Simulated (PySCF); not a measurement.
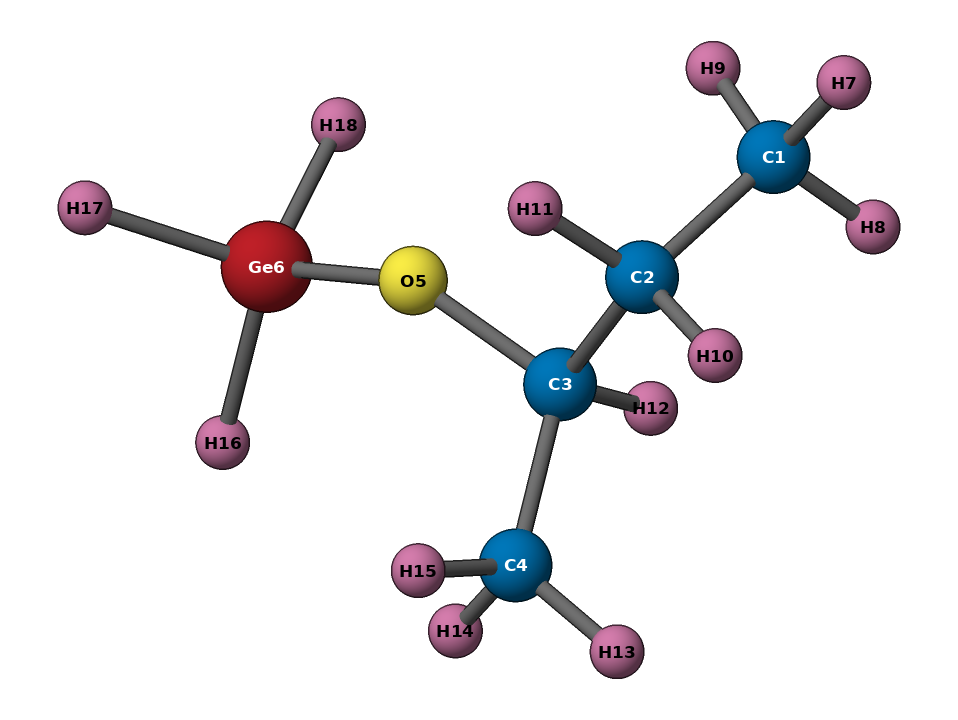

The questions are on isotropic NMR shieldings of the H atoms. Geometry: a frame of a GFN2-xTB molecular-dynamics simulation, not a minimum. Method: GIAO PBE0/pcSseg-1 NMR shielding, non-relativistic, gas phase (PySCF 2.14.0).

> Which H atom is the most shielded (lowest chemical shift)?

H14 (32.44 ppm).

> Which H atom is the least shielded (highest chemical shift)?

H16 (25.82 ppm).

> How wide is the range of H shifts?

6.62 ppm.

Give the isotropic NMR shieldings of the H atoms atom by atom.

```json
{"atom": "H7", "σ (ppm)": "29.92"}
{"atom": "H8", "σ (ppm)": "31.43"}
{"atom": "H9", "σ (ppm)": "30.33"}
{"atom": "H10", "σ (ppm)": "29.56"}
{"atom": "H11", "σ (ppm)": "29.10"}
{"atom": "H12", "σ (ppm)": "28.64"}
{"atom": "H13", "σ (ppm)": "30.93"}
{"atom": "H14", "σ (ppm)": "32.44"}
{"atom": "H15", "σ (ppm)": "30.65"}
{"atom": "H16", "σ (ppm)": "25.82"}
{"atom": "H17", "σ (ppm)": "26.21"}
{"atom": "H18", "σ (ppm)": "26.50"}
```

Cost: the PBE0/pcSseg-1 NMR shielding run behind this (18 atoms in its input) took 1.7 min of wall time on one thread (processor not recorded).
